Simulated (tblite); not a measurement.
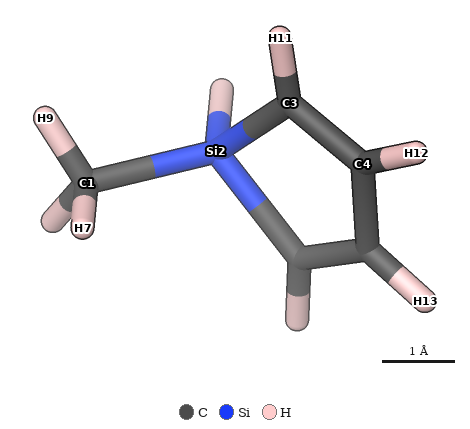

*The structure as given in the input (stick view, seen at a tilt; atoms are numbered from 1 in the order of the input).*

**Molecular dynamics, with input and output: C$_{5}$H$_{8}$Si**

- system: C$_{5}$H$_{8}$Si, SMILES C[SiH]1C=CC=C1
- method: GFN2-xTB Langevin dynamics, gas phase (tblite 0.8.0)

## The input
```
{"job": {"kind": "md", "xc": "GFN2-xTB", "basis": "xTB", "temperature": 600, "steps": 2000, "every": 50}, "charge": 0, "multiplicity": 1}
C      2.216723    -0.157832     0.212291
Si     0.513811    -0.092982     1.049867
C     -0.576408     1.356755     0.522401
C     -1.676263     0.885906    -0.076127
C     -1.777892    -0.561606    -0.196130
C     -0.762180    -1.271918     0.307186
H      2.135984    -0.063971    -0.866332
H      2.713437    -1.097735     0.430622
H      2.853512     0.643436     0.572927
H      0.622858    -0.216215     2.509879
H     -0.408396     2.411088     0.664722
H     -2.470078     1.507832    -0.467441
H     -2.644597    -0.994850    -0.676974
H     -0.741190    -2.348380     0.270967
```

The first line tells a small driver script what to run in tblite; the rest is the geometry in Å.

Hardware: 1 CPU thread, shared host.

Run as:
```bash
OMP_NUM_THREADS=1 python <driver script> task.json out
```

## Log
```
t/fs     T/K      E/eV
    0.0   464.8   -447.13722
   25.0   350.4   -446.40540
   50.0   482.0   -446.24892
   75.0   645.0   -446.20504
  100.0   559.5   -446.13253
  125.0   543.9   -446.19963
  150.0   574.4   -446.11871
  175.0   489.0   -446.16420
  200.0   580.9   -446.31071
  225.0   565.7   -446.40888
  250.0   562.3   -446.17197
  275.0   636.1   -446.48015
  300.0   512.6   -446.44962
  325.0   388.7   -445.87321
  350.0   451.9   -446.12696
  375.0   639.8   -446.37530
  400.0   520.4   -446.31997
  425.0   551.4   -446.02816
  450.0   699.2   -446.10945
  475.0   526.9   -445.83765
  500.0   640.4   -446.03963
  525.0   528.1   -445.98722
  550.0   766.4   -446.45544
  575.0   563.2   -446.18180
  600.0   655.7   -446.30705
  625.0   479.0   -446.38272
  650.0   505.6   -446.44156
  675.0   448.6   -446.59297
  700.0   536.2   -446.29282
  725.0   631.8   -446.26001
  750.0   718.1   -446.04419
  775.0   547.0   -446.19145
  800.0   600.6   -446.11970
  825.0   454.1   -446.02493
  850.0   665.9   -446.31492
  875.0   337.1   -446.05714
  900.0   443.5   -446.17242
  925.0   662.1   -446.28699
  950.0   506.8   -445.83581
  975.0   643.0   -446.27477
 1000.0   496.4   -446.22048
```

## Trajectory as extended XYZ (Å, eV, eV/Å), 7 of the 41 frames kept, from step=0 to step=40
```
14
Properties=species:S:1:pos:R:3:forces:R:3 step=0 time_fs=0.0 energy=-447.13722 temperature=464.8
C     2.2167   -0.1578    0.2123    0.0003  -0.0015   0.0032
Si    0.5138   -0.0930    1.0499   -0.0026  -0.0065  -0.0006
C    -0.5764    1.3568    0.5224   -0.0009   0.0018   0.0014
C    -1.6763    0.8859   -0.0761   -0.0009  -0.0007  -0.0019
C    -1.7779   -0.5616   -0.1961    0.0006  -0.0028  -0.0022
C    -0.7622   -1.2719    0.3072    0.0021  -0.0024   0.0029
H     2.1360   -0.0640   -0.8663    0.0005   0.0031   0.0033
H     2.7134   -1.0977    0.4306    0.0012   0.0005  -0.0027
H     2.8535    0.6434    0.5729   -0.0022   0.0030  -0.0041
H     0.6229   -0.2162    2.5099    0.0004  -0.0020   0.0014
H    -0.4084    2.4111    0.6647    0.0046   0.0029  -0.0015
H    -2.4701    1.5078   -0.4674   -0.0002   0.0011  -0.0004
H    -2.6446   -0.9948   -0.6770   -0.0008   0.0001   0.0000
H    -0.7412   -2.3484    0.2710   -0.0023   0.0032   0.0012
14
Properties=species:S:1:pos:R:3:forces:R:3 step=7 time_fs=175.0 energy=-446.16420 temperature=489.0
C     1.9443   -0.2318    0.2689   -0.3129  -1.7866   2.6649
Si    0.2705   -0.0030    1.2776    2.3278  -0.4239   0.3028
C    -0.7902    1.1166    0.3003   -1.7436  -1.5315  -0.7587
C    -1.7017    0.2749   -0.2621    0.7051  -0.3488   0.7928
C    -1.7386   -1.1712    0.1517   -0.7999   2.4062  -1.4899
C    -0.8893   -1.4384    1.1154    0.1778   1.1814  -0.9190
H     2.6625   -0.9199    0.7539   -0.6312  -0.1484   0.5485
H     2.4914    0.6345    0.3333    0.8027   2.3179  -0.4052
H     1.9384   -0.6536   -0.6751   -0.7337  -0.1627  -1.9979
H     0.4843    0.2082    2.6923    0.2173   0.2886   0.3869
H    -0.7674    2.1632    0.2234   -0.0412   0.8033  -0.4764
H    -2.4768    0.4708   -0.9485   -0.5815   0.9568  -0.6905
H    -2.5272   -1.6740   -0.4078    0.3597  -0.6165   0.7140
H    -0.7816   -2.3330    1.5560    0.2537  -2.9358   1.3277
14
Properties=species:S:1:pos:R:3:forces:R:3 step=13 time_fs=325.0 energy=-445.87321 temperature=388.7
C     2.0586   -0.2911    0.1328    1.8581   2.8455   1.2551
Si    0.3665   -0.4385    0.9124    0.5725  -0.3493   0.2315
C    -1.0610    0.2552   -0.0969    0.6767  -0.4978   0.6981
C    -2.0349   -0.6386    0.0391   -0.5379   0.3671  -0.5623
C    -1.7043   -1.8572    0.6968   -1.1831  -2.6924   0.2214
C    -0.4327   -2.0975    1.1142   -1.4306  -0.2187  -0.6611
H     2.8504   -0.0941    1.0421   -1.7524  -0.3596  -2.2515
H     1.8551    0.7085   -0.3628    0.7918  -0.3933   0.7131
H     2.6148   -0.7459   -0.6608   -0.3379  -1.1751   0.0879
H     0.4083    0.0255    2.3013    0.0276   0.3831   0.0439
H    -1.0643    1.1604   -0.6258   -0.3909   0.8757  -0.4598
H    -3.0376   -0.6361   -0.3867    0.2279   0.5399  -0.0481
H    -2.6578   -2.5401    0.6221    2.1630   0.4080   0.6919
H     0.0240   -3.0161    1.4716   -0.6849   0.2669   0.0399
14
Properties=species:S:1:pos:R:3:forces:R:3 step=20 time_fs=500.0 energy=-446.03963 temperature=640.4
C     2.2146   -0.7862    0.3025   -0.7912  -2.8171  -0.5227
Si    0.6733   -0.1082    1.1941    1.1303   1.5525  -0.3643
C    -0.6757    0.0835   -0.1102   -2.1711  -1.8708   1.0106
C    -1.5851   -0.9728    0.0102    3.2913   0.9585   0.5502
C    -1.2379   -1.9101    1.1360   -2.7986  -1.6325  -1.1508
C    -0.2545   -1.5222    1.9268    0.1567  -0.9857   2.1164
H     2.7658   -1.3191    1.0487    0.7415   0.1688   0.8199
H     2.9115   -0.2919   -0.3234    0.1192   1.0312  -0.2225
H     1.9207   -1.7120   -0.2986   -0.1775   1.2059   0.2075
H     1.2496    0.8859    2.1862   -0.6098  -0.3061  -0.4933
H    -0.9461    0.9009   -0.7264    0.2721   0.3826  -0.6770
H    -2.2695   -1.1657   -0.7859   -0.6182  -0.1974   0.2397
H    -1.9399   -2.9080    1.2701    1.6620   2.4727  -0.1586
H    -0.0178   -1.9675    2.9297   -0.2067   0.0375  -1.3552
14
Properties=species:S:1:pos:R:3:forces:R:3 step=27 time_fs=675.0 energy=-446.59297 temperature=448.6
C     2.3774   -1.1799    0.5242   -0.9383  -1.1906   0.5946
Si    0.8617   -0.2217    1.2235    0.1701   1.0118  -1.0529
C    -0.3248    0.4912   -0.1178   -2.2302  -1.7875  -0.1218
C    -1.5662   -0.0968    0.0928    2.1644   0.9223  -0.2281
C    -1.6570   -0.9412    1.2452   -0.3299   0.6626   1.2159
C    -0.6135   -0.9734    2.0952    0.0681  -2.0338   0.3673
H     2.6459   -1.8932    1.3077    0.1976   0.0907  -0.0558
H     3.2262   -0.6029    0.2997    0.8003   1.0838   0.1260
H     2.2493   -1.7814   -0.3678   -0.6365  -0.0354  -0.1087
H     1.3151    0.9649    1.9418    0.2291   0.1009   0.2759
H    -0.2286    1.0227   -1.0541    0.4306   0.2597   0.3540
H    -2.4696    0.0439   -0.4740    0.1077   0.1950  -0.3477
H    -2.6327   -1.2751    1.5551   -0.1865  -0.4180  -0.1339
H    -0.6549   -1.6866    2.9700    0.1536   1.1384  -0.8847
14
Properties=species:S:1:pos:R:3:forces:R:3 step=33 time_fs=825.0 energy=-446.02493 temperature=454.1
C     2.3148   -1.7223    1.1155    2.2571   0.1270  -1.3380
Si    1.0292   -0.4332    1.4639   -1.2276  -2.3962   0.3963
C     0.0794    0.0665   -0.0079   -3.3745   0.8386   1.0678
C    -1.2683    0.2199    0.3301    3.4814  -1.8460  -0.4192
C    -1.6113   -0.5319    1.5264    4.3227   0.1605  -0.7984
C    -0.6141   -1.2023    2.1629    0.0730   1.8426  -0.9815
H     2.7196   -2.2219    1.9735   -0.5952  -0.7929   0.3470
H     3.2457   -1.1762    0.8353   -0.4898   0.1097  -0.2051
H     2.1664   -2.3717    0.2272   -0.2665   0.1372   1.0261
H     1.5462    0.6253    2.2197    0.4546   1.1854   0.8973
H     0.4091    0.2547   -0.9600    0.7124   0.8366  -1.8164
H    -1.9642    0.5016   -0.4093   -0.8189   0.4097  -0.2886
H    -2.5407   -0.4719    1.8302   -4.5010  -0.1974   1.4218
H    -0.8238   -1.7310    3.0507   -0.0276  -0.4148   0.6908
14
Properties=species:S:1:pos:R:3:forces:R:3 step=40 time_fs=1000.0 energy=-446.22048 temperature=496.4
C     2.1971   -1.6479    1.5790    2.1984  -1.6724  -0.2658
Si    1.0506   -0.2061    1.3188    1.5958   1.7913   0.3457
C     0.0268   -0.0222   -0.2395    1.1655   0.2073  -1.9758
C    -1.2011   -0.4111    0.0608    0.3009  -0.4190   0.8487
C    -1.4830   -0.7854    1.4306   -0.6542   1.4673   1.7715
C    -0.4901   -0.5141    2.3184   -0.5019  -0.3885  -4.2361
H     1.7806   -2.6102    1.2318   -0.1005   0.4132   0.4805
H     2.6520   -1.8007    2.5994   -0.9781   0.3083  -0.8778
H     3.1155   -1.5693    0.9417   -0.6990   0.2913   0.3183
H     1.9445    1.0512    1.7146   -0.9460  -0.9098  -0.3868
H     0.2671    0.2483   -1.3228   -0.1002  -0.2707   1.7351
H    -1.9770   -0.3565   -0.6186   -1.5006  -0.1627  -1.2168
H    -2.5534   -0.8633    1.7273    0.8661  -0.4086  -0.1943
H    -0.4370   -0.4088    3.3033   -0.6459  -0.2470   3.6536
```

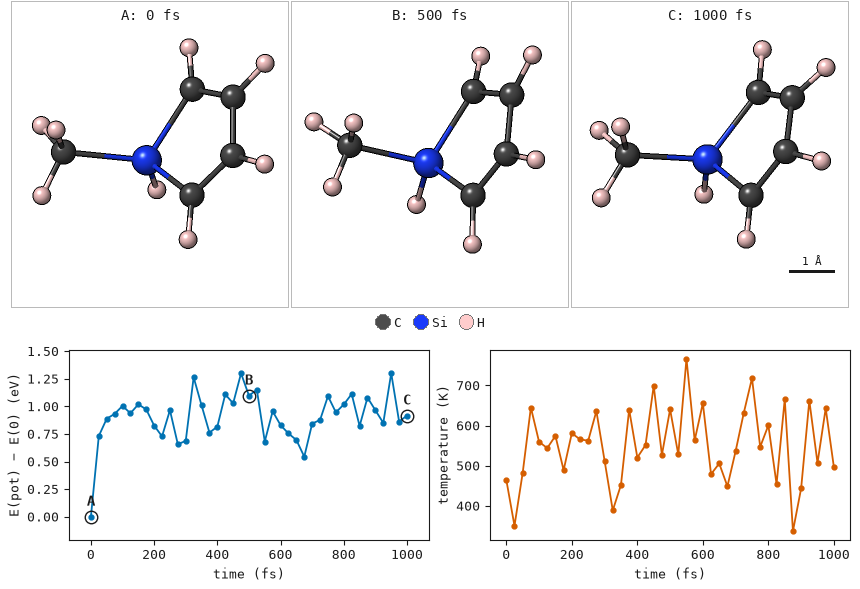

*Frames of the molecular dynamics (ball-and-stick, seen at a tilt) above the curves, on which the letters mark them.*

The trajectory kept here has 41 frames over 1000 fs. The temperature starts at 465 K, ranges from 337 to 766 K and averages 563 K over the second half. The potential energy ends 0.917 eV above its first value. After an unweighted best fit of the last frame on the first, the root-mean-square displacement is 0.19 Å, and H14 has moved furthest (0.34 Å).

## Results in brief

| quantity | value |
| --- | --- |
| outcome | finished |
| mean temperature over the second half | 563 K |
| trajectory | 41 frames kept, 1000 fs |
| wall time | 30 s |
| peak memory | 0.18 GiB |

Hardware used: one thread of Intel Xeon at 2.5 GHz. The machine was shared with other jobs.
